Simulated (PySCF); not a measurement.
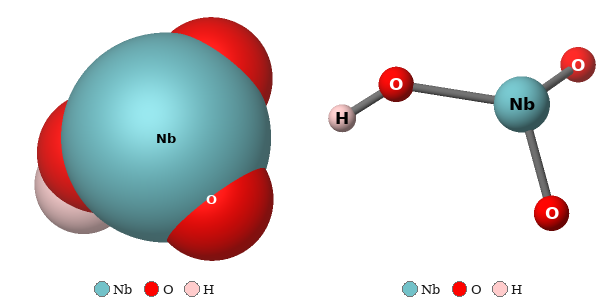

Two views of one molecule.

The species is neutral and a spin singlet.

**Count the atoms of each element.**

HNbO₃, 5 atoms: 1 hydrogen, 1 niobium and 3 oxygen.

**Count the bonded pairs by element.**

3 Nb–O, 1 O–H. Sticks follow a distance rule.

**Give the symmetry (Schoenflies symbol).**

C1.

**How many atoms are distinct by symmetry?**

5: 1 Nb, 1 O, 1 O, 1 O, 1 H.

The parts below concern this one geometry. Atoms keep their numbers from picture to picture. The computed structure is the end point of a PBE0/def2-SVP with core potentials optimisation.

**Vibrations**

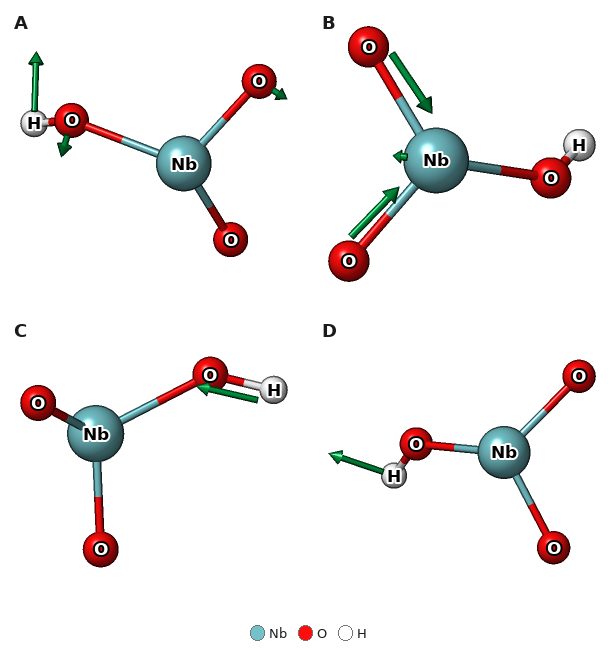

4 normal modes of one molecule or complex, as arrows. Harmonic vibrations computed with RKS-based PBE0, Nb def2-SVP with ECP28, O def2-SVP, H def2-SVP; scalar-relativistic core potentials; density fitting (PySCF 2.14.0) at a stationary point of the same level.

**Match the panels to the wavenumbers 240 cm⁻¹, 497 cm⁻¹, 1028 cm⁻¹, 3961 cm⁻¹.**

A: 240 cm⁻¹, angle bending
B: 1028 cm⁻¹, in-phase stretching of 2 Nb–O bonds
C: 3961 cm⁻¹, O–H stretching
D: 497 cm⁻¹, H–O–Nb bending

**Bond orders**

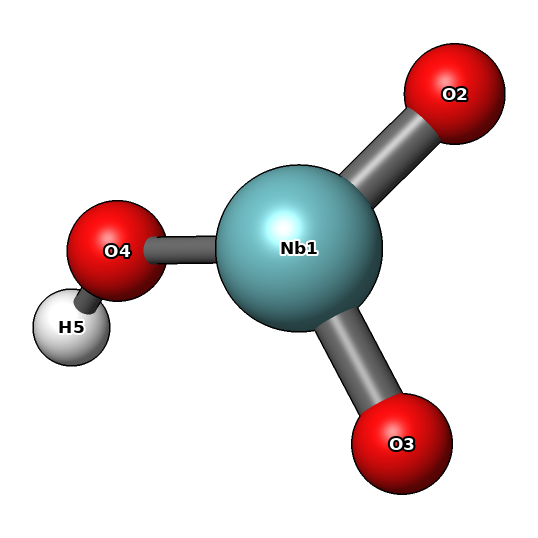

The thickness of each stick grows with its Mayer bond order. Method: PBE0/def2-SVP, core potentials on Nb (PySCF 2.14.0).

List the Mayer bond orders of Nb1–O2, Nb1–O3, Nb1–O4, O4–H5.

| bond | Mayer order | length (Å) |
| --- | --- | --- |
| Nb1–O2 | 2.19 | 1.711 |
| Nb1–O3 | 2.21 | 1.710 |
| Nb1–O4 | 1.11 | 1.913 |
| O4–H5 | 0.93 | 0.960 |

**Charges**

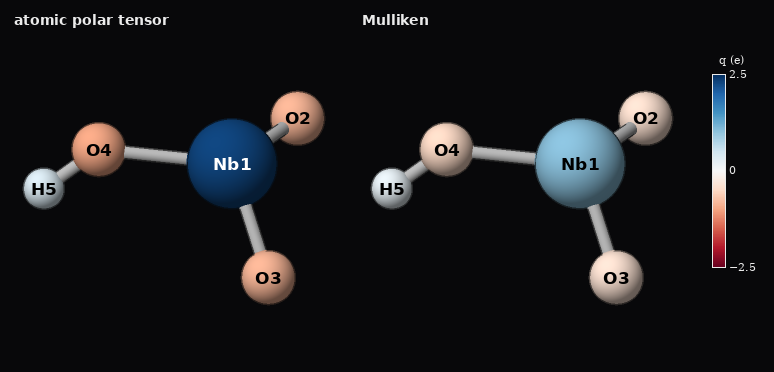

Atomic charges of one calculation by 2 schemes, on one colour scale. Level of theory: PBE0/def2-SVP, core potentials on Nb (PySCF 2.14.0).

**Which scheme gives the most polar picture (largest mean size of the charges)?**

The atomic polar tensor charges are the largest in size here.

**On which atom do the schemes disagree most?**

On Nb1 (from 1.05 to 2.30 e).

List the charges (e), one line for each set of equivalent atoms.

```json
{"atom": "Nb1", "atomic polar tensor": "2.30", "Mulliken": "1.05"}
{"atom": "O2", "atomic polar tensor": "−0.85", "Mulliken": "−0.39"}
{"atom": "O3", "atomic polar tensor": "−0.84", "Mulliken": "−0.39"}
{"atom": "O4", "atomic polar tensor": "−0.97", "Mulliken": "−0.49"}
{"atom": "H5", "atomic polar tensor": "0.37", "Mulliken": "0.22"}
```

Mulliken values depend strongly on the basis set and can even reverse the polarity of a bond. The search tried a few shapes and spins; others may lie lower.

Run time: the PySCF run behind this (5 atoms in its input) took 48 s of wall time on 4 threads (processor not recorded).
